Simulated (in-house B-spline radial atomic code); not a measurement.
Co²⁺ (Z = 27, 25 electrons) in the configuration [Ar] 3d7 (high spin). All runs are non-relativistic, spin-polarised and spherical, computed with an in-house B-spline radial code. Hartree-Fock is the average over the configuration. Wanted, and plotted below: the eigenvalue (eV) of the 3d down orbital by 5 methods.

The deepest is Hartree-Fock (−33.7) and the shallowest r2SCAN (−24.9), a spread of 8.85 eV. In order (eV): Hartree-Fock (−33.7), LDA (VWN5) (−25.9), PBE (−25.5), OLYP (−25.3), r2SCAN (−24.9). On the whole, exact exchange removes self-interaction and deepens occupied levels.

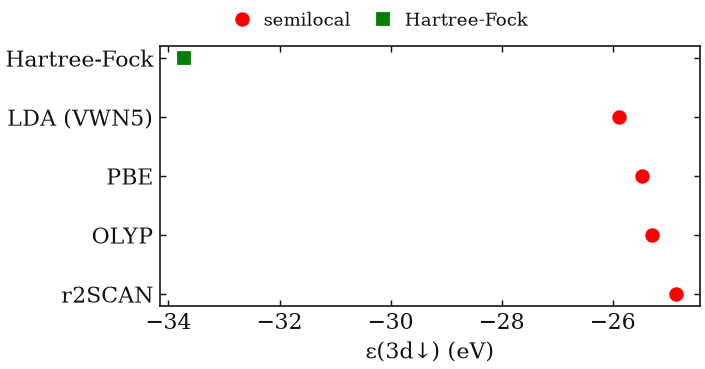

Time and hardware: 5 timed runs behind this needed 0.1 to 0.29 s of wall time each (median 0.25 s), on one thread (processor not recorded).
